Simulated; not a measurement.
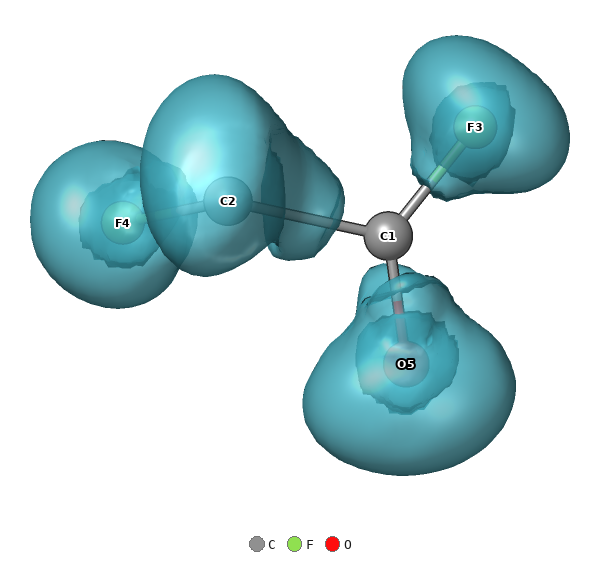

Figure 1: C2F2O (SMILES [O]/C(F)=[C+]/F) (charge +1, doublet). Isosurface of the ELF at 0.75 (cyan), seen across its widest extent. Core shells and regions of very low density are left out.

Geometry: PBE0-D3(BJ)/def2-SVP.

These are results of an electronic-structure code, isolated molecule in a Gaussian basis; Kohn-Sham density functional theory, functional PBE0, not measurements.

```xyz
5

C    -2.4731   -0.9758    1.9039
C    -2.4719    0.4624    1.3952
F    -3.2484   -1.7811    1.3090
F    -2.8079    1.4400    2.0213
O    -1.6587   -1.1154    2.7397
```

> Describe the localisation domains.

The surface consists of one region on C in which the atom's valence shell and bonds are merged, two regions on F in which the atom's valence shell and bonds are merged and one region on O in which the atom's valence shell and bonds are merged.

Values along some short contacts:
C–O (1.18 Å): the ELF peaks at about 0.85 between the atoms (a multiple bond). C–F (1.21 Å): the ELF peaks at about 0.85 between the atoms, as expected for a short, strongly polar bond.

The run behind this (5 atoms in its input) took 20 s on one thread of Intel Xeon at 2.5 GHz (Skylake/Cascade Lake). Launch command: `dft run input.yaml --threads 1 --pin off --max-ram 2610MiB --events-out events.jsonl --progress --plain --runs-dir runs`. The host was shared, so the time is rough. The program was a development build.
